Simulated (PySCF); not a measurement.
## Electronic structure of CH10F2Si4 in real space

```xyz
17

F    -1.3150    1.3437   -0.3158
C    -2.1929    0.4222    0.2416
Si   -1.9124   -1.2889   -0.5905
Si    0.3906   -1.5911   -0.6341
Si    1.5769   -0.2713    0.8770
F     0.5864   -0.2360    2.1793
Si    2.1473    1.9220    0.4057
H    -3.1958    0.8261    0.0947
H    -1.9782    0.4132    1.3122
H    -2.7158   -2.2169    0.2176
H    -2.5771   -1.2083   -1.8987
H     0.9087   -1.3160   -1.9870
H     0.6687   -3.0291   -0.4531
H     2.6913   -1.0247    1.4743
H     1.0252    2.8507    0.5010
H     2.6866    1.9857   -0.9573
H     3.1987    2.4307    1.2964
```

Geometry: GFN2-xTB.

Computed with PBE0/pcSseg-1, SCF density, gas phase, non-relativistic (PySCF).

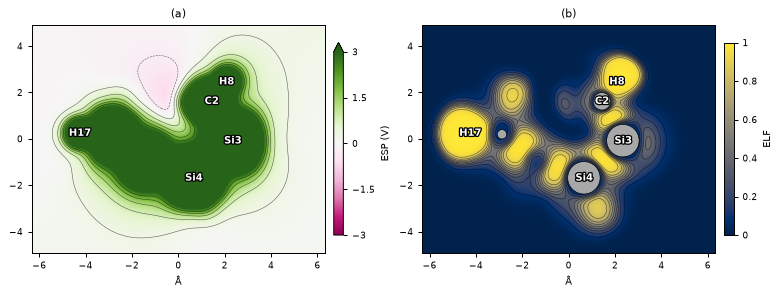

Figure 1. (a) molecular electrostatic potential; (b) electron localisation function on the plane of atoms C2, Si3 and Si4. Grey discs cover the atomic cores in the ELF map.

Read the bonding off the picture.

Answer. Atoms in the plane: C, Si and H. C–Si (1.92 Å): the ELF peaks at about 1 between the atoms: localised, covalent bonding. Si–Si (2.32 Å): the ELF peaks at about 1 between the atoms, as expected for a covalent bond. C–H (1.09 Å): the ELF climbs to about 1 towards the hydrogen, as it does in any bond to H: a covalent bond by its length. In this plane, outside the dense part of the molecule, the potential is most negative (−0.7 V) near F1, which lies off the plane.

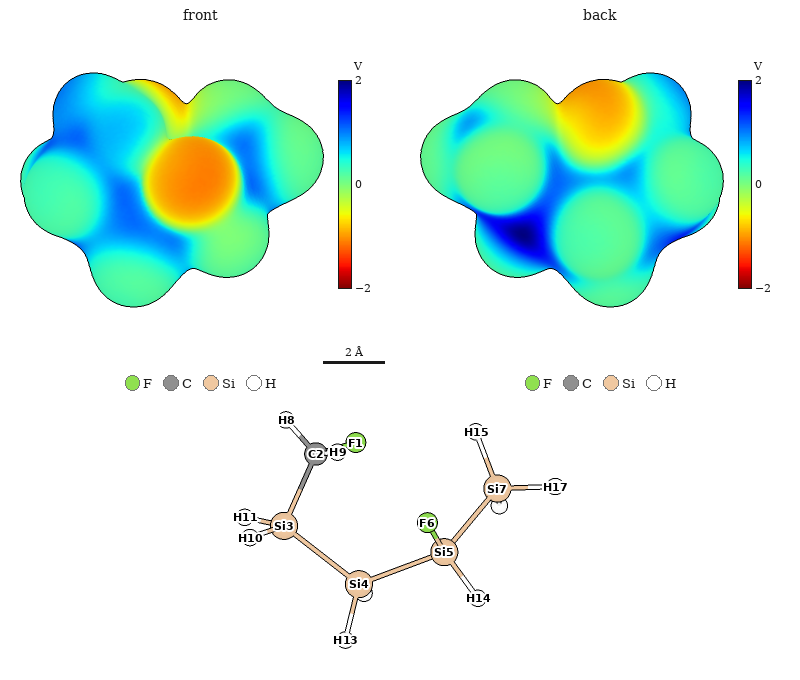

Figure 2. The electrostatic potential painted on the density surface at 0.002 e/bohr³, seen from the front and from behind; the colour scale runs from red (negative) to blue (positive). The bare structure is drawn below in the same view.

Describe the electrostatic potential map.

Answer. The most negative region (about −1.1 V, or −25 kcal/mol for a unit charge) lies over F6, the most positive (about +1.8 V, or +42 kcal/mol for a unit charge) over Si5.

Timing: the PBE0/pcSseg-1 NMR shielding run behind this (17 atoms in its input) took 78 s of wall time on one thread of Arm Neoverse N1, with a peak memory of 0.86 GiB. The host was shared, so the time is rough.
